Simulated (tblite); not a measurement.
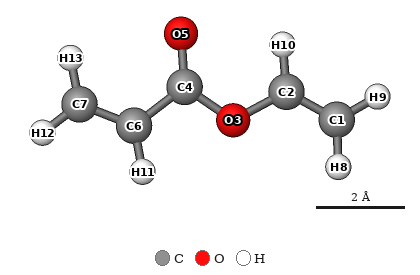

*The input geometry (ball-and-stick view, seen on its broad side; atoms are numbered from 1 in the order of the input).*

# Run report: C₅H₆O₂, geometry relaxation

The run: geometry relaxation of C₅H₆O₂, SMILES C=COC(=O)C=C. Method and program: GFN2-xTB geometry optimisation, gas phase (tblite 0.8.0).

## Input
```
{"job": {"xc": "GFN2-xTB", "basis": "xTB", "kind": "relax"}, "charge": 0, "multiplicity": 1}
C     -1.375700    -0.974000    -2.250100
C     -0.554800    -1.006900    -1.218600
O     -0.448900     0.047500    -0.306000
C      0.432200    -0.101600     0.706800
O      1.155700    -1.068800     0.946300
C      0.372200     1.116500     1.543300
C      1.150200     1.250600     2.628400
H     -2.011800    -0.104500    -2.423500
H     -1.442100    -1.806700    -2.940800
H      0.092400    -1.856100    -0.996000
H     -0.311200     1.897200     1.240600
H      1.104500     2.142100     3.241400
H      1.832900     0.465300     2.948600
```

The first line tells a small driver script what to run in tblite; the rest is the geometry in Å.

Run on 1 CPU thread, shared host.

Command:
```bash
OMP_NUM_THREADS=1 python <driver script> task.json out
```

## What the program printed
```
step      E/eV     max force
  0    -594.13110    2.212
  1    -594.17817    2.115
  2    -594.21273    0.322
  3    -594.21742    0.224
  4    -594.22012    0.204
  5    -594.22223    0.131
  6    -594.22387    0.072
  7    -594.22410    0.072
  8    -594.22450    0.059
  9    -594.22484    0.047
 10    -594.22511    0.047
 11    -594.22525    0.040
 12    -594.22525    0.040
 13    -594.22533    0.034
 14    -594.22550    0.036
 15    -594.22554    0.034
 16    -594.22560    0.031
 17    -594.22570    0.024
 18    -594.22573    0.021
 19    -594.22579    0.025
 20    -594.22584    0.026
 21    -594.22588    0.017
 22    -594.22592    0.018
 23    -594.22594    0.014
 24    -594.22595    0.009
 25    -594.22596    0.008
 26    -594.22596    0.006
 27    -594.22596    0.004
```

## Trajectory as extended XYZ (Å, eV, eV/Å), 12 frames, from step=0 to step=27
```
13
Properties=species:S:1:pos:R:3:forces:R:3 step=0 energy=-594.13110
C    -1.3757   -0.9740   -2.2501   -0.3180   0.3400  -0.1220
C    -0.5548   -1.0069   -1.2186    0.2150   0.1070   0.4140
O    -0.4489    0.0475   -0.3060    0.3590  -1.1950  -0.5040
C     0.4322   -0.1016    0.7068    0.7700  -0.7340   0.7440
O     1.1557   -1.0688    0.9463   -1.4100   1.4760  -0.8510
C     0.3722    1.1165    1.5433    0.7710   0.0290   0.8560
C     1.1502    1.2506    2.6284   -0.3820  -0.0770  -0.3740
H    -2.0118   -0.1045   -2.4235    0.2610  -0.4180  -0.0030
H    -1.4421   -1.8067   -2.9408    0.0300   0.3030   0.2510
H     0.0924   -1.8561   -0.9960   -0.1000   0.2410   0.0080
H    -0.3112    1.8972    1.2406    0.0240  -0.1360  -0.0770
H     1.1045    2.1421    3.2414    0.0400  -0.1750  -0.1060
H     1.8329    0.4653    2.9486   -0.2610   0.2400  -0.2380
13
Properties=species:S:1:pos:R:3:forces:R:3 step=2 energy=-594.21273
C    -1.3785   -0.9679   -2.2482    0.0890  -0.0130   0.1330
C    -0.5533   -1.0060   -1.2144    0.0670  -0.2460  -0.0610
O    -0.4392    0.0217   -0.3146    0.0950  -0.0230   0.0720
C     0.4346   -0.0977    0.7196   -0.0830  -0.0010   0.0040
O     1.1371   -1.0547    0.9301   -0.1980   0.0730  -0.2430
C     0.3829    1.1174    1.5541   -0.0890   0.1520  -0.0540
C     1.1468    1.2503    2.6281    0.0390   0.0450   0.1830
H    -2.0069   -0.1128   -2.4240   -0.0080  -0.0140  -0.0450
H    -1.4414   -1.7991   -2.9345    0.0220   0.1900   0.1630
H     0.0905   -1.8514   -0.9960    0.0020  -0.0080  -0.0310
H    -0.3089    1.8919    1.2393    0.1050  -0.1700  -0.0090
H     1.1056    2.1374    3.2385    0.0310  -0.0200   0.0060
H     1.8263    0.4712    2.9425   -0.0710   0.0350  -0.1170
13
Properties=species:S:1:pos:R:3:forces:R:3 step=4 energy=-594.22012
C    -1.3765   -0.9666   -2.2433    0.0220   0.0550   0.0860
C    -0.5499   -1.0138   -1.2143    0.0240   0.0410   0.0720
O    -0.4356    0.0177   -0.3143   -0.1050   0.0980  -0.0540
C     0.4292   -0.0935    0.7207    0.0480  -0.1120  -0.0210
O     1.1299   -1.0540    0.9194   -0.0790   0.0300  -0.0810
C     0.3839    1.1217    1.5563   -0.0260  -0.0550  -0.0570
C     1.1452    1.2518    2.6318    0.0070   0.0270   0.0660
H    -2.0062   -0.1145   -2.4256    0.0050   0.0240   0.0060
H    -1.4404   -1.7912   -2.9277    0.0080   0.0070   0.0170
H     0.0914   -1.8528   -0.9970    0.1120  -0.1700   0.0020
H    -0.3058    1.8861    1.2380   -0.0430   0.0340  -0.0520
H     1.1071    2.1371    3.2394    0.0280   0.0610   0.0720
H     1.8233    0.4725    2.9372   -0.0020  -0.0390  -0.0560
13
Properties=species:S:1:pos:R:3:forces:R:3 step=7 energy=-594.22410
C    -1.3738   -0.9636   -2.2357   -0.0100  -0.0120  -0.0230
C    -0.5453   -1.0165   -1.2090    0.0170   0.0040   0.0210
O    -0.4398    0.0218   -0.3164   -0.0010  -0.0080   0.0130
C     0.4260   -0.0936    0.7181    0.0040   0.0130  -0.0110
O     1.1233   -1.0567    0.9084   -0.0020  -0.0240  -0.0120
C     0.3835    1.1212    1.5562   -0.0340   0.0050  -0.0130
C     1.1427    1.2541    2.6348    0.0010   0.0020  -0.0130
H    -2.0049   -0.1130   -2.4248    0.0390   0.0180   0.0580
H    -1.4391   -1.7862   -2.9222    0.0080  -0.0150   0.0050
H     0.0984   -1.8630   -0.9975   -0.0090   0.0370   0.0090
H    -0.3072    1.8850    1.2332   -0.0130   0.0060  -0.0240
H     1.1103    2.1407    3.2453    0.0160  -0.0240   0.0080
H     1.8214    0.4702    2.9303   -0.0150  -0.0020  -0.0190
13
Properties=species:S:1:pos:R:3:forces:R:3 step=9 energy=-594.22484
C    -1.3724   -0.9642   -2.2340   -0.0230  -0.0050  -0.0400
C    -0.5443   -1.0159   -1.2074    0.0200  -0.0330   0.0050
O    -0.4415    0.0225   -0.3156    0.0110  -0.0050   0.0000
C     0.4265   -0.0934    0.7163   -0.0100  -0.0240   0.0250
O     1.1213   -1.0593    0.9046   -0.0110   0.0460   0.0010
C     0.3803    1.1212    1.5554    0.0050   0.0270  -0.0080
C     1.1415    1.2548    2.6331   -0.0030  -0.0060  -0.0080
H    -2.0005   -0.1101   -2.4182    0.0260  -0.0020   0.0330
H    -1.4380   -1.7874   -2.9209    0.0020   0.0170   0.0190
H     0.0998   -1.8622   -0.9964   -0.0080   0.0420   0.0180
H    -0.3095    1.8860    1.2292    0.0070  -0.0260  -0.0050
H     1.1129    2.1393    3.2478    0.0020  -0.0350  -0.0190
H     1.8195    0.4691    2.9265   -0.0190   0.0030  -0.0220
13
Properties=species:S:1:pos:R:3:forces:R:3 step=12 energy=-594.22525
C    -1.3717   -0.9648   -2.2337    0.0030   0.0080   0.0040
C    -0.5438   -1.0163   -1.2070    0.0040  -0.0040   0.0060
O    -0.4420    0.0223   -0.3154   -0.0070   0.0070  -0.0130
C     0.4256   -0.0934    0.7164   -0.0260   0.0010   0.0070
O     1.1203   -1.0593    0.9029    0.0150   0.0260   0.0260
C     0.3787    1.1221    1.5544    0.0120   0.0000  -0.0180
C     1.1406    1.2548    2.6312   -0.0010  -0.0110  -0.0010
H    -1.9964   -0.1080   -2.4121   -0.0040   0.0050   0.0020
H    -1.4373   -1.7877   -2.9196   -0.0080   0.0090  -0.0040
H     0.1006   -1.8597   -0.9944    0.0220  -0.0090   0.0220
H    -0.3108    1.8855    1.2263   -0.0030  -0.0100  -0.0020
H     1.1145    2.1366    3.2484   -0.0060  -0.0040  -0.0110
H     1.8174    0.4683    2.9230   -0.0030  -0.0180  -0.0170
13
Properties=species:S:1:pos:R:3:forces:R:3 step=14 energy=-594.22550
C    -1.3714   -0.9643   -2.2334    0.0050  -0.0030   0.0040
C    -0.5433   -1.0169   -1.2065    0.0020  -0.0070  -0.0050
O    -0.4425    0.0228   -0.3162    0.0080  -0.0160   0.0120
C     0.4238   -0.0934    0.7169    0.0030   0.0350  -0.0060
O     1.1212   -1.0567    0.9052    0.0050  -0.0160   0.0070
C     0.3797    1.1224    1.5532   -0.0220   0.0080  -0.0040
C     1.1403    1.2537    2.6308    0.0080  -0.0030   0.0020
H    -1.9967   -0.1075   -2.4118    0.0080  -0.0010   0.0100
H    -1.4380   -1.7867   -2.9199   -0.0050   0.0080  -0.0020
H     0.1024   -1.8602   -0.9924    0.0000   0.0130   0.0090
H    -0.3111    1.8847    1.2260   -0.0050   0.0050  -0.0050
H     1.1140    2.1362    3.2474    0.0010  -0.0120  -0.0100
H     1.8171    0.4665    2.9214   -0.0070  -0.0110  -0.0130
13
Properties=species:S:1:pos:R:3:forces:R:3 step=17 energy=-594.22570
C    -1.3706   -0.9642   -2.2327    0.0010  -0.0050   0.0020
C    -0.5424   -1.0182   -1.2062    0.0040   0.0040   0.0090
O    -0.4423    0.0214   -0.3158   -0.0060   0.0150   0.0010
C     0.4240   -0.0914    0.7168    0.0090  -0.0220   0.0010
O     1.1217   -1.0545    0.9080   -0.0010  -0.0010  -0.0050
C     0.3784    1.1237    1.5525   -0.0150   0.0020  -0.0140
C     1.1403    1.2522    2.6293    0.0020   0.0050   0.0030
H    -1.9956   -0.1072   -2.4099    0.0080   0.0050   0.0130
H    -1.4394   -1.7849   -2.9207    0.0010  -0.0050  -0.0050
H     0.1043   -1.8593   -0.9892    0.0020  -0.0100  -0.0040
H    -0.3125    1.8853    1.2250   -0.0070   0.0160   0.0000
H     1.1139    2.1343    3.2455    0.0100  -0.0030   0.0110
H     1.8159    0.4632    2.9179   -0.0080  -0.0020  -0.0120
13
Properties=species:S:1:pos:R:3:forces:R:3 step=19 energy=-594.22579
C    -1.3700   -0.9646   -2.2322    0.0030  -0.0020   0.0050
C    -0.5418   -1.0185   -1.2056   -0.0010   0.0010   0.0020
O    -0.4423    0.0213   -0.3154    0.0000   0.0060  -0.0060
C     0.4246   -0.0911    0.7168   -0.0240   0.0030   0.0040
O     1.1218   -1.0540    0.9090    0.0110  -0.0100  -0.0060
C     0.3770    1.1245    1.5519    0.0050   0.0000  -0.0060
C     1.1400    1.2518    2.6283   -0.0090   0.0060  -0.0040
H    -1.9945   -0.1067   -2.4080    0.0060   0.0050   0.0110
H    -1.4401   -1.7842   -2.9214    0.0050  -0.0030   0.0010
H     0.1052   -1.8593   -0.9880    0.0010  -0.0100  -0.0070
H    -0.3137    1.8868    1.2245    0.0010   0.0040   0.0030
H     1.1144    2.1332    3.2453    0.0110  -0.0010   0.0150
H     1.8148    0.4614    2.9154   -0.0080   0.0030  -0.0120
13
Properties=species:S:1:pos:R:3:forces:R:3 step=22 energy=-594.22592
C    -1.3691   -0.9652   -2.2311   -0.0030   0.0030  -0.0030
C    -0.5408   -1.0195   -1.2047    0.0030  -0.0100  -0.0040
O    -0.4423    0.0213   -0.3155    0.0000  -0.0120  -0.0040
C     0.4234   -0.0911    0.7172   -0.0010   0.0090  -0.0030
O     1.1223   -1.0531    0.9093   -0.0120   0.0130  -0.0030
C     0.3753    1.1259    1.5506   -0.0010   0.0040   0.0050
C     1.1388    1.2520    2.6267    0.0020   0.0010   0.0080
H    -1.9920   -0.1056   -2.4039    0.0010   0.0000   0.0010
H    -1.4402   -1.7836   -2.9219    0.0050   0.0020   0.0080
H     0.1065   -1.8603   -0.9872   -0.0020  -0.0010  -0.0040
H    -0.3151    1.8891    1.2239    0.0050  -0.0080  -0.0010
H     1.1168    2.1314    3.2468    0.0050  -0.0010   0.0030
H     1.8120    0.4592    2.9103   -0.0020   0.0010  -0.0030
13
Properties=species:S:1:pos:R:3:forces:R:3 step=24 energy=-594.22595
C    -1.3688   -0.9652   -2.2308   -0.0040   0.0010  -0.0060
C    -0.5405   -1.0202   -1.2048    0.0050  -0.0020   0.0040
O    -0.4424    0.0208   -0.3159   -0.0060   0.0010   0.0000
C     0.4227   -0.0905    0.7172    0.0050   0.0040  -0.0060
O     1.1219   -1.0522    0.9092   -0.0040   0.0030   0.0040
C     0.3750    1.1265    1.5505   -0.0030   0.0020   0.0040
C     1.1385    1.2521    2.6266    0.0020  -0.0020   0.0030
H    -1.9913   -0.1053   -2.4026   -0.0020   0.0010  -0.0010
H    -1.4399   -1.7833   -2.9216    0.0010  -0.0020   0.0010
H     0.1068   -1.8609   -0.9872    0.0010  -0.0060  -0.0030
H    -0.3152    1.8893    1.2237   -0.0030   0.0020  -0.0030
H     1.1178    2.1309    3.2476    0.0020   0.0020   0.0020
H     1.8111    0.4586    2.9086    0.0040  -0.0040   0.0030
13
Properties=species:S:1:pos:R:3:forces:R:3 step=27 energy=-594.22596
C    -1.3688   -0.9652   -2.2309    0.0000  -0.0010  -0.0010
C    -0.5402   -1.0206   -1.2048    0.0000   0.0010   0.0010
O    -0.4428    0.0206   -0.3160    0.0000   0.0010   0.0010
C     0.4227   -0.0899    0.7168   -0.0030   0.0010   0.0020
O     1.1215   -1.0517    0.9095    0.0020   0.0010   0.0010
C     0.3747    1.1269    1.5508    0.0010   0.0020  -0.0010
C     1.1385    1.2521    2.6268    0.0000  -0.0010  -0.0010
H    -1.9913   -0.1051   -2.4024    0.0000  -0.0020  -0.0010
H    -1.4397   -1.7835   -2.9215    0.0000  -0.0010  -0.0020
H     0.1069   -1.8615   -0.9875   -0.0010   0.0000  -0.0020
H    -0.3155    1.8895    1.2234   -0.0010   0.0030   0.0010
H     1.1183    2.1308    3.2480    0.0020  -0.0020   0.0010
H     1.8112    0.4581    2.9084    0.0010   0.0000   0.0010
```

## Key numbers

- outcome: converged
- total energy: −594.2260 eV
- peak memory: 0.18 GiB

Timing: the GFN2-xTB geometry optimisation behind this (13 atoms in its input) took 0.22 s on one thread of Arm Neoverse N1. The machine was shared, so the time is rough.
